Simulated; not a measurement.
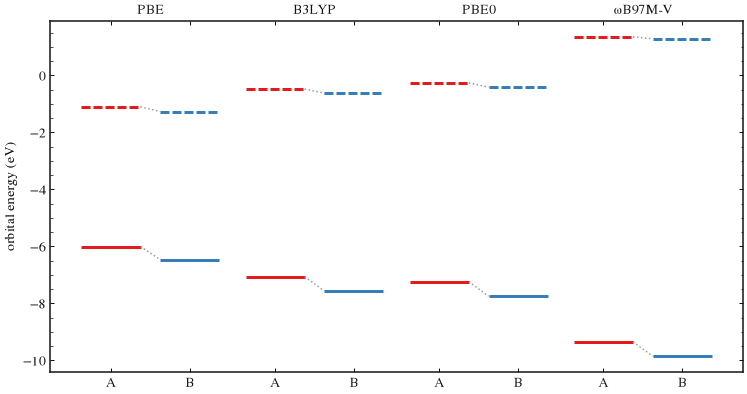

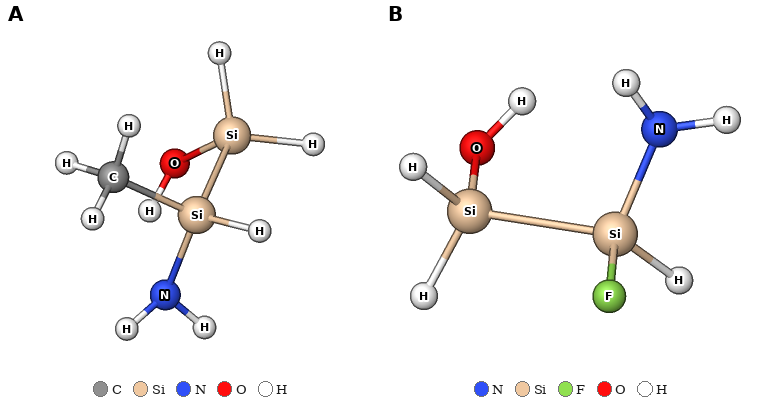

One change: A, CH₉NOSi₂ (SMILES C[Si@@H](N)[SiH2]O), becomes B, Si₂NH₆OF (SMILES N[Si@@H](F)[SiH2]O). CH₃ on Si is replaced by F. HOMO (solid) and LUMO (dashed) computed in def2-TZVPP at PBE0-D4/def2-TZVP geometries, both minima by their frequencies, gas phase. Empty levels above zero depend strongly on the basis.

What does the change do to HOMO and LUMO?

Answer. PBE: the HOMO falls by 0.46 eV, the LUMO falls by 0.17 eV, and the separation goes from 4.91 to 5.20 eV. B3LYP: the HOMO falls by 0.51 eV, the LUMO falls by 0.14 eV, and the separation goes from 6.58 to 6.94 eV. PBE0: the HOMO falls by 0.51 eV, the LUMO falls by 0.15 eV, and the separation goes from 6.98 to 7.34 eV. ωB97M-V: the HOMO falls by 0.50 eV, the LUMO falls by 0.07 eV, and the separation goes from 10.71 to 11.14 eV.

Do the functionals agree on the effect?

Answer. They agree on the direction for both levels; the HOMO shift lies between −0.51 and −0.46 eV and the LUMO shift between −0.17 and −0.07 eV, while the separations themselves differ by up to 5.9 eV between functionals.

Known limits of this run: one conformer of each flexible molecule.
